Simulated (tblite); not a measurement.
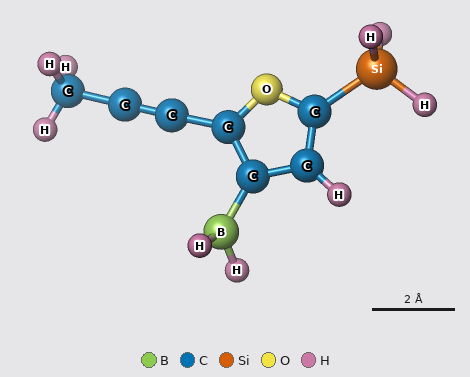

Figure 1. The starting structure (ball-and-stick view, seen at a tilt). Bond lengths as drawn: B–C 1.56 Å, B–H 1.20 Å, C–C 1.21 to 1.48 Å, C–H 1.09 to 1.13 Å, C–O 1.32 Å, C–Si 1.85 Å and H–Si 1.46 to 1.47 Å.

# Run report: C7H9BOSi, geometry relaxation (part 1 of 2)

The run: geometry relaxation of C7H9BOSi, SMILES Bc1cc([SiH3])oc1C#CC. Method and program: GFN2-xTB geometry optimisation, gas phase (tblite 0.8.0).

It belongs to a series of runs on one base structure; here: H on C replaced by propynyl.

The input:
```
{"job": {"kind": "relax", "xc": "GFN2-xTB", "basis": "xTB"}, "charge": 0, "multiplicity": 1}
B      0.163100     2.570000    -0.268300
C     -0.530300     1.168200    -0.232800
C     -1.850700     0.839900    -0.393800
C     -1.950700    -0.498400    -0.275700
Si    -3.422500    -1.615900    -0.371000
O     -0.745400    -0.988300    -0.029500
C      0.143900    -0.016000     0.003800
C      1.548800    -0.237800     0.254200
C      2.722100    -0.451100     0.444200
C      4.155500    -0.721600     0.679200
H      0.009600     3.280300    -1.228800
H      0.311600     3.201400     0.743700
H     -2.691200     1.517500    -0.587900
H     -3.695900    -2.053400     1.005000
H     -3.096800    -2.742200    -1.239500
H     -4.582100    -0.848700    -0.859700
H      4.518200    -1.514700     0.017400
H      4.311200    -1.119600     1.721700
H      4.671700     0.239600     0.610600
```

The first line tells a small driver script what to run in tblite; the rest is the geometry in Å.

Launch command:
```bash
OMP_NUM_THREADS=1 python <driver script> task.json out
```

What the program printed:
```
step      E/eV     max force
  0    -721.34688    3.523
  1    -721.59234    1.988
  2    -721.65950    2.914
  3    -721.73095    1.024
  4    -721.77262    0.565
  5    -721.80441    0.356
  6    -721.81533    0.301
  7    -721.82058    0.170
  8    -721.82482    0.146
  9    -721.82860    0.192
 10    -721.83228    0.146
 11    -721.83602    0.129
 12    -721.84003    0.192
 13    -721.84396    0.186
 14    -721.84764    0.155
 15    -721.85121    0.160
 16    -721.85505    0.163
 17    -721.85993    0.196
 18    -721.86691    0.224
 19    -721.87599    0.260
 20    -721.88631    0.280
 21    -721.89786    0.275
 22    -721.90876    0.314
 23    -721.91954    0.284
 24    -721.92841    0.511
 25    -721.94314    0.277
 26    -721.95891    0.296
 27    -721.98128    0.396
 28    -721.98607    0.455
 29    -721.99678    0.224
 30    -722.00513    0.306
 31    -722.01090    0.232
 32    -722.01825    0.155
 33    -722.02238    0.175
 34    -722.02546    0.153
 35    -722.02816    0.142
 36    -722.03135    0.112
 37    -722.03347    0.121
 38    -722.03624    0.096
 39    -722.03828    0.131
 40    -722.04012    0.114
 41    -722.04165    0.091
 42    -722.04322    0.103
 43    -722.04437    0.096
 44    -722.04540    0.078
 45    -722.04625    0.087
 46    -722.04722    0.069
 47    -722.04801    0.059
 48    -722.04869    0.053
 49    -722.04931    0.070
 50    -722.04991    0.068
 51    -722.05046    0.056
 52    -722.05109    0.060
 53    -722.05188    0.076
 54    -722.05284    0.090
 55    -722.05375    0.074
 56    -722.05447    0.063
 57    -722.05506    0.063
 58    -722.05574    0.060
 59    -722.05634    0.050
 60    -722.05672    0.045
 61    -722.05698    0.041
 62    -722.05726    0.041
 63    -722.05751    0.036
 64    -722.05774    0.038
 65    -722.05795    0.037
 66    -722.05819    0.036
 67    -722.05844    0.037
 68    -722.05865    0.027
 69    -722.05879    0.026
 70    -722.05891    0.027
 71    -722.05904    0.029
 72    -722.05916    0.021
 73    -722.05923    0.015
 74    -722.05926    0.015
 75    -722.05928    0.012
 76    -722.05931    0.011
 77    -722.05933    0.011
 78    -722.05935    0.011
 79    -722.05937    0.010
 80    -722.05939    0.010
 81    -722.05941    0.010
```

Trajectory as extended XYZ (Å, eV, eV/Å), 12 of the 82 frames kept, from step=0 to step=81:
```
19
Properties=species:S:1:pos:R:3:forces:R:3 step=0 energy=-721.34688
B     0.1631    2.5700   -0.2683   -1.4770   1.1590   0.1100
C    -0.5303    1.1682   -0.2328    2.8750   2.0220   0.2400
C    -1.8507    0.8399   -0.3938   -2.0710   1.4450  -0.6780
C    -1.9507   -0.4984   -0.2757   -0.6560  -0.6470   0.0210
Si   -3.4225   -1.6159   -0.3710   -0.4170  -0.1930   0.2130
O    -0.7454   -0.9883   -0.0295    0.4410  -2.5830   0.2030
C     0.1439   -0.0160    0.0038    1.2840   0.6620   0.3060
C     1.5488   -0.2378    0.2542   -0.9410  -0.0430  -0.2240
C     2.7221   -0.4511    0.4442    0.4600  -0.3610   0.0960
C     4.1555   -0.7216    0.6792   -0.9680  -0.1240   1.0050
H     0.0096    3.2803   -1.2288    0.3980  -0.6180   0.2930
H     0.3116    3.2014    0.7437    0.4140  -0.6510  -0.4120
H    -2.6912    1.5175   -0.5879    0.6550  -0.3770   0.1160
H    -3.6959   -2.0534    1.0050   -0.0560  -0.1090  -0.0710
H    -3.0968   -2.7422   -1.2395   -0.0420  -0.0720  -0.0380
H    -4.5821   -0.8487   -0.8597    0.2170  -0.0930   0.0080
H     4.5182   -1.5147    0.0174   -0.0140   0.5410  -0.1390
H     4.3112   -1.1196    1.7217   -0.3060   0.4490  -0.7910
H     4.6717    0.2396    0.6106    0.2070  -0.4060  -0.2570
19
Properties=species:S:1:pos:R:3:forces:R:3 step=7 energy=-721.82058
B     0.0391    2.6572   -0.2466    0.1570   0.0650   0.0000
C    -0.4619    1.2059   -0.2225   -0.0740   0.0270   0.0240
C    -1.8257    0.8526   -0.4155   -0.0130  -0.0400  -0.0020
C    -1.9397   -0.5018   -0.2752    0.0330  -0.0670  -0.0420
Si   -3.4288   -1.6290   -0.3544    0.0220  -0.0230   0.0400
O    -0.7183   -1.0289   -0.0309    0.0280  -0.0210   0.0210
C     0.1679   -0.0039    0.0209   -0.0390   0.0730  -0.0120
C     1.5327   -0.2578    0.2468   -0.0430  -0.0080   0.0160
C     2.6991   -0.4799    0.4538    0.0800  -0.0010   0.0320
C     4.1044   -0.7186    0.7020    0.0360  -0.0150  -0.0150
H     0.0362    3.2607   -1.2529   -0.0820  -0.0070   0.0900
H     0.3769    3.1708    0.7508    0.0880  -0.0050  -0.0560
H    -2.6481    1.5164   -0.5895    0.0420   0.0970  -0.0690
H    -3.7124   -2.0803    1.0121   -0.0340  -0.0740  -0.0410
H    -3.1095   -2.7514   -1.2399   -0.0500   0.0000   0.0450
H    -4.5668   -0.8545   -0.8643    0.1040  -0.0360   0.0140
H     4.5001   -1.4527    0.0019   -0.0700  -0.0660  -0.0760
H     4.2662   -1.0945    1.7121   -0.1100   0.0030   0.0390
H     4.6789    0.1990    0.5840   -0.0770   0.0990  -0.0100
19
Properties=species:S:1:pos:R:3:forces:R:3 step=15 energy=-721.85121
B     0.0748    2.6571   -0.2354   -0.0160   0.1110   0.0040
C    -0.4620    1.2197   -0.2055   -0.0900   0.0610  -0.0350
C    -1.8184    0.8571   -0.4307   -0.0410  -0.0350  -0.0210
C    -1.9284   -0.5012   -0.2909   -0.0590  -0.0380   0.0020
Si   -3.4052   -1.6529   -0.3354   -0.0270   0.0180  -0.0420
O    -0.7048   -1.0194   -0.0301   -0.0890  -0.0080   0.0640
C     0.1650    0.0120    0.0425   -0.0860   0.0110  -0.0280
C     1.5221   -0.2394    0.2623   -0.0560  -0.0010   0.0240
C     2.6856   -0.4729    0.4527    0.0200  -0.0220   0.0110
C     4.0809   -0.7168    0.6939    0.0870  -0.0080   0.0220
H    -0.0186    3.2819   -1.2218   -0.0550   0.0170   0.0250
H     0.4927    3.1663    0.7325    0.1330  -0.0840  -0.0290
H    -2.6187    1.5397   -0.6395   -0.0160  -0.0400  -0.0100
H    -3.7364   -2.1453    1.0092    0.0690   0.0390  -0.0630
H    -3.1358   -2.7860   -1.2234    0.0400   0.0110   0.0310
H    -4.5159   -0.8573   -0.8626   -0.0050  -0.0050   0.0200
H     4.4589   -1.4555   -0.0095    0.0490  -0.0320  -0.0450
H     4.2198   -1.0894    1.7061    0.0450  -0.0390   0.0870
H     4.6347    0.2115    0.5779    0.0980   0.0450  -0.0160
19
Properties=species:S:1:pos:R:3:forces:R:3 step=22 energy=-721.90876
B     0.0970    2.6698   -0.2224   -0.0140  -0.0750  -0.0800
C    -0.5058    1.2528   -0.2048    0.0150  -0.0180   0.0110
C    -1.8564    0.8668   -0.4776    0.1700  -0.0940   0.0800
C    -1.9570   -0.4921   -0.2989    0.0780   0.2040   0.0050
Si   -3.4067   -1.6820   -0.3608    0.1980   0.1700   0.0360
O    -0.7353   -0.9843    0.0283   -0.0020  -0.0720  -0.0800
C     0.1310    0.0485    0.0871   -0.0320   0.0560   0.0840
C     1.4953   -0.2114    0.3190   -0.0760   0.0500  -0.0140
C     2.6659   -0.4618    0.4647    0.0090   0.0330   0.0670
C     4.0715   -0.7150    0.6943   -0.0600  -0.0160   0.0370
H    -0.1735    3.3679   -1.1278   -0.0370   0.0580   0.1730
H     0.8093    3.0517    0.6384   -0.0960  -0.1790  -0.2390
H    -2.6596    1.5350   -0.7395    0.1320  -0.1330   0.0490
H    -3.6946   -2.1959    0.9736   -0.0400   0.0210   0.1620
H    -3.1138   -2.8431   -1.1944    0.0320   0.0180  -0.1520
H    -4.4955   -0.8490   -0.8560   -0.1480  -0.0570  -0.0690
H     4.4474   -1.4551   -0.0105   -0.0430  -0.0210  -0.0610
H     4.2256   -1.0974    1.7046   -0.0430   0.0290  -0.0060
H     4.6454    0.2035    0.5754   -0.0410   0.0260  -0.0040
19
Properties=species:S:1:pos:R:3:forces:R:3 step=29 energy=-721.99678
B     0.1258    2.6588   -0.2576   -0.1600  -0.1170   0.0370
C    -0.5192    1.2778   -0.1941   -0.0050  -0.1280  -0.0900
C    -1.8517    0.8727   -0.4946   -0.0740  -0.0640  -0.0160
C    -1.9499   -0.4768   -0.3020   -0.0220  -0.0110   0.0190
Si   -3.3844   -1.6752   -0.3691   -0.0240  -0.0430   0.0000
O    -0.7381   -0.9614    0.0742    0.0210   0.0110   0.0770
C     0.1087    0.0806    0.1527    0.1090  -0.0360  -0.1420
C     1.4692   -0.1690    0.3887    0.0800  -0.0210   0.0490
C     2.6394   -0.4305    0.5180    0.0350  -0.0380  -0.0280
C     4.0467   -0.7135    0.6964   -0.0670   0.0500   0.0570
H    -0.3623    3.4951   -0.9162    0.0600   0.0230   0.1020
H     1.0843    2.8251    0.3864    0.1310   0.1590  -0.0880
H    -2.6598    1.4971   -0.8151    0.0020   0.1280   0.0270
H    -3.6496   -2.1920    0.9759   -0.0160   0.0400   0.0350
H    -3.0691   -2.8209   -1.2255    0.0210   0.0630  -0.0520
H    -4.5273   -0.9108   -0.8727    0.0160  -0.0470   0.0000
H     4.3918   -1.4547   -0.0313   -0.1160   0.1050   0.1120
H     4.2101   -1.0968    1.7064    0.0370  -0.0180  -0.0860
H     4.6258    0.2035    0.5719   -0.0280  -0.0550  -0.0120
19
Properties=species:S:1:pos:R:3:forces:R:3 step=37 energy=-722.03347
B     0.1381    2.6422   -0.2670    0.0150   0.0270  -0.0370
C    -0.5157    1.2656   -0.2306    0.0210  -0.0140   0.0580
C    -1.8576    0.8665   -0.5084    0.0220   0.0210   0.0570
C    -1.9597   -0.4773   -0.2804   -0.0620   0.0500  -0.0820
Si   -3.3841   -1.6883   -0.3666   -0.0050   0.0070   0.0000
O    -0.7461   -0.9620    0.1031   -0.0930   0.0510   0.0230
C     0.1064    0.0744    0.1412    0.0440  -0.0250  -0.0680
C     1.4583   -0.1617    0.4179    0.0470  -0.0520  -0.0360
C     2.6279   -0.4157    0.5547    0.0370  -0.0290   0.0230
C     4.0322   -0.7033    0.7136   -0.0010   0.0010   0.0270
H    -0.4350    3.5488   -0.7363    0.0120   0.0020   0.0480
H     1.2171    2.7722    0.1789   -0.0940   0.0090  -0.0750
H    -2.6538    1.5128   -0.8257    0.0390  -0.0430   0.0260
H    -3.6384   -2.1746    0.9955   -0.0110  -0.0400  -0.0870
H    -3.0309   -2.7881   -1.2719   -0.0150   0.0270   0.0810
H    -4.5471   -0.9608   -0.8826    0.0490  -0.0200   0.0300
H     4.3370   -1.4448   -0.0274    0.0090   0.0510   0.0350
H     4.2254   -1.1038    1.7100   -0.0040   0.0220  -0.0240
H     4.6164    0.2072    0.5744   -0.0080  -0.0460   0.0030
```

The GFN2-xTB geometry optimisation behind this (19 atoms in its input) took 1.2 s (wall time) on one thread of Arm Neoverse N1, with a peak memory of 0.18 GiB. The host was shared with other jobs, which can slow a run.
